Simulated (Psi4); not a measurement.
# C3H7F (1-fluoropropane) at revPBE/6-31G(d) (spherical functions)

What is the vertical ionisation energy of C3H7F (1-fluoropropane) at revPBE/6-31G* (spherical functions)? 

The calculation is run with Psi4 1.11.

6 further runs of the same task are left out: 5 that didn't finish, 1 set aside as unsound or not needed. Runs told in other sessions of the task aren't counted.

## (1) The molecule

C3H7F has 11 atoms, charge 0, and is taken as a singlet. As SMILES, `CCCF`. The coordinates come from a PBE0-D4/def2-TZVP relaxation. This is one conformer, not always the lowest.

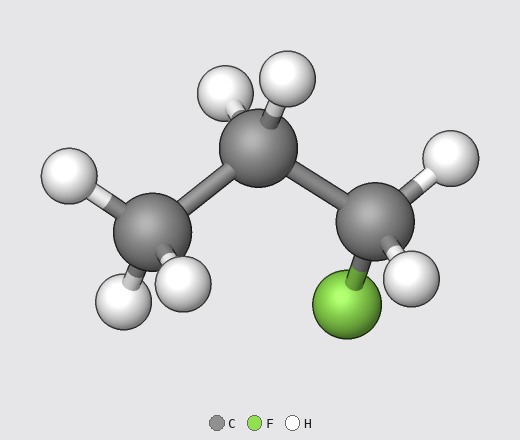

The structure, seen from a chosen angle (carbon grey, fluorine green, hydrogen white).

## (2) Energy and forces at revPBE/6-31G(d) (spherical functions)

File job.json:

```json
{
  "schema_name": "qcschema_input",
  "schema_version": 1,
  "molecule": {
    "schema_name": "qcschema_molecule",
    "schema_version": 2,
    "symbols": ["C", "C", "C", "F", "H", "H", "H", "H", "H", "H", "H"],
    "geometry": [-0.54732138, 2.35350271, -0.29088554, 0.89136492, -0.08482981, -0.7617675, 0.01593039, -2.23739794, 0.88463749, -2.49014881, -2.81436912, 0.37715154, -2.56460402, 2.09340081, -0.63290707, 0.11837244, 3.86365845, -1.52884513, -0.31458271, 2.98894202, 1.66188185, 0.71492119, -0.65537592, -2.74242724, 2.91301282, 0.18755532, -0.40396675, 0.13829016, -1.74589907, 2.89224473, 1.12476499, -3.94920635, 0.54490253],
    "molecular_charge": 0,
    "molecular_multiplicity": 1,
    "fix_symmetry": "c1"
  },
  "driver": "gradient",
  "model": {
    "method": "revpbe",
    "basis": "6-31G*"
  },
  "keywords": {
    "puream": true,
    "e_convergence": 1e-09,
    "d_convergence": 1e-08,
    "scf_type": "pk",
    "dft_radial_points": 99,
    "dft_spherical_points": 590,
    "scf_properties": ["MULLIKEN_CHARGES", "QUADRUPOLE", "WIBERG_LOWDIN_INDICES"]
  }
}
```

Started as:

```
psi4 --qcschema job.json -n 1 --memory 2200MB
```

stdout:

```text
[...]
  Running in c1 symmetry.
[...]
  Nuclear repulsion =  130.744369179972807
[...]
  Multiplicity = 1
[...]
  Nalpha       = 17
  Nbeta        = 17
[...]
    Number of basis functions: 70
[...]
   @RKS iter   1:  -217.94845854722107   -1.87485e-01   1.13502e-02 DIIS/ADIIS
[...]
   @RKS iter  12:  -218.28776543203517   -9.09495e-13   2.54182e-09 DIIS
[...]
    Orbital Energies [Eh]
    ---------------------
    Doubly Occupied:
       1A    -24.241751     2A     -9.959351     3A     -9.898538
       4A     -9.885996     5A     -1.066368     6A     -0.712027
       7A     -0.614003     8A     -0.528891     9A     -0.432313
      10A     -0.425417    11A     -0.394018    12A     -0.371388
      13A     -0.328930    14A     -0.316683    15A     -0.298482
      16A     -0.260616    17A     -0.260057
[...]
  @RKS Final Energy:  -218.28776543203517
   => Energetics <=
    Nuclear Repulsion Energy =            130.7443691799728072
    One-Electron Energy =                -556.9310135628993521
    Two-Electron Energy =                 237.2360150957506733
    DFT Exchange-Correlation Energy =     -29.3371361448593078
    Empirical Dispersion Energy =           0.0000000000000000
    VV10 Nonlocal Energy =                  0.0000000000000000
    Total Energy =                       -218.2877654320351724
[...]
 Multipole Moments:
 ------------------------------------------------------------------------------------
     Multipole            Electronic (a.u.)      Nuclear  (a.u.)        Total (a.u.)
 ------------------------------------------------------------------------------------
 L = 1.  Multiply by 2.5417464519 to convert [e a0] to [Debye]
 Dipole X            :         -3.6994612            4.2568865            0.5574252
 Dipole Y            :         -5.0029125            5.1952610            0.1923485
 Dipole Z            :          0.5762698           -0.5286460            0.0476238
 Magnitude           :                                                    0.5915986
 L = 2.  Multiply by 1.3450342976 to convert [e a0^2] to [Debye ang]
 Quadrupole XX       :        -89.3307018           70.2194607          -19.1112411
 Quadrupole XY       :        -33.9906706           32.9540561           -1.0366146
[...]
  Mulliken Charges: (a.u.)
   Center  Symbol    Alpha    Beta     Spin     Total
       1     C     3.24136  3.24136  0.00000 -0.48273
       2     C     3.16243  3.16243  0.00000 -0.32487
       3     C     2.97159  2.97159  0.00000  0.05681
       4     F     4.65860  4.65860  0.00000 -0.31720
       5     H     0.41247  0.41247  0.00000  0.17506
       6     H     0.42017  0.42017  0.00000  0.15966
       7     H     0.42223  0.42223  0.00000  0.15554
       8     H     0.41819  0.41819  0.00000  0.16361
       9     H     0.42564  0.42564  0.00000  0.14872
      10     H     0.43444  0.43444  0.00000  0.13113
      11     H     0.43287  0.43287  0.00000  0.13426
[...]
  -Total Gradient:
     Atom            X                  Y                   Z
    ------   -----------------  -----------------  -----------------
       1        0.001204094657    -0.003192865171     0.000498259721
       2       -0.003842583246    -0.000853201882     0.001407779541
       3       -0.000850339096     0.003596698306    -0.002597604181
       4        0.015598468755     0.003031853988     0.003343241522
       5        0.007461489451     0.001179579621     0.001095154376
       6       -0.002304339994    -0.006146174120     0.004566005788
       7       -0.000656503496    -0.002775111306    -0.007279579477
       8        0.000461362667     0.002057204533     0.007347971502
       9       -0.007761619738    -0.001600288896    -0.000632082989
      10       -0.002844403773    -0.001936243606    -0.008320332794
      11       -0.006449653092     0.006643613241     0.000571808400
[...]
```

Run time: 24 s. Hardware: 1 thread of AMD EPYC 7R43 (Zen 3), shared host; peak memory 1.4 GiB.

## (3) The doublet cation, same level

File input.dat:

```
memory 2.2 GB

molecule m {
  1 2
  C     -0.54732138     2.35350271    -0.29088554
  C      0.89136492    -0.08482981    -0.76176750
  C      0.01593039    -2.23739794     0.88463749
  F     -2.49014881    -2.81436912     0.37715154
  H     -2.56460402     2.09340081    -0.63290707
  H      0.11837244     3.86365845    -1.52884513
  H     -0.31458271     2.98894202     1.66188185
  H      0.71492119    -0.65537592    -2.74242724
  H      2.91301282     0.18755532    -0.40396675
  H      0.13829016    -1.74589907     2.89224473
  H      1.12476499    -3.94920635     0.54490253
  units au
  symmetry c1
}

set reference uks
set puream true
set e_convergence 1e-09
set d_convergence 1e-08
set scf_type pk
set dft_radial_points 99
set dft_spherical_points 590
set maxiter 100

result, w = gradient('revpbe/6-31G*', return_wfn=True)
oeprop(w, 'QUADRUPOLE', 'LOWDIN_CHARGES', 'MAYER_INDICES')
print_variables()
```

Started as:

```
psi4 -n 1 input.dat output.dat
```

output.dat (excerpt; [...] marks lines left out):

```text
[...]
  Running in c1 symmetry.
[...]
  Nuclear repulsion =  130.744369179972807
[...]
  Multiplicity = 2
[...]
  Nalpha       = 17
  Nbeta        = 16
[...]
    Number of basis functions: 70
[...]
   @UKS iter   1:  -217.48924146822205    2.71732e-01   1.21126e-02 ADIIS/DIIS
[...]
   @UKS iter  23:  -217.89154728062141   -5.68434e-13   2.51382e-09 DIIS
[...]
   @S^2 Observed:                7.509746788E-01
[...]
  @UKS Final Energy:  -217.89154728062141
   => Energetics <=
    Nuclear Repulsion Energy =            130.7443691799728072
    One-Electron Energy =                -547.8229079502755212
    Two-Electron Energy =                 228.1302751506654261
    DFT Exchange-Correlation Energy =     -28.9432836609841182
    Empirical Dispersion Energy =           0.0000000000000000
    VV10 Nonlocal Energy =                  0.0000000000000000
    Total Energy =                       -217.8915472806214098
  UHF NO Occupations:
  HONO-2 :   15  A 1.9998874
  HONO-1 :   16  A 1.9998751
[...]
  -Total Gradient:
     Atom            X                  Y                   Z
    ------   -----------------  -----------------  -----------------
       1        0.001419145951     0.025262724429     0.002386320996
       2       -0.000750248728    -0.057507166241    -0.006947246534
       3        0.008950120522     0.061787631010     0.016977399256
       4       -0.005899749757    -0.005359783247    -0.004652376749
       5        0.008053038116    -0.001228054195     0.010874562277
       6       -0.002297380362    -0.019807378085     0.006994838385
       7       -0.011806629907    -0.010142813831    -0.008009326510
       8        0.012987920567     0.012442944030     0.010884439983
       9       -0.007400220772     0.001529975833    -0.012271360848
      10       -0.001294178719    -0.014196024838    -0.013804736231
      11       -0.001945573704     0.007222486820    -0.002431214223
[...]
```

Wall time 55 s (1 thread of AMD EPYC 7R43 (Zen 3), shared host); peak memory 1.4 GiB.

## (4) Outcome

Level: revPBE/6-31G* (spherical functions).

| quantity | value |
| --- | --- |
| singlet C3H7F: total energy | -218.28777 Eh |
| singlet C3H7F: dipole moment | 1.50 D |
| singlet C3H7F: HOMO energy | -7.08 eV |
| singlet C3H7F: LUMO energy | 2.08 eV |
| singlet C3H7F: HOMO–LUMO gap | 9.16 eV |
| singlet C3H7F: largest force on an atom | 0.835 eV/Å |
| doublet cation: total energy | -217.89155 Eh |
| doublet cation: HOMO energy (highest over α and β) | -14.35 eV |
| doublet cation: LUMO energy (lowest over α and β) | -14.28 eV |
| doublet cation: ⟨S²⟩ | 0.751 |
| doublet cation: largest force on an atom | 3.327 eV/Å |
| vertical ionisation energy (to the doublet cation) | 10.782 eV |

The vertical ionisation energy comes to 10.78 eV (249 kcal/mol). The largest force (singlet C3H7F) is 0.84 eV/Å: the shape isn't a stationary point for this species at this level. The negative HOMO energy of the first species, 7.08 eV, lies 3.71 eV below that difference.
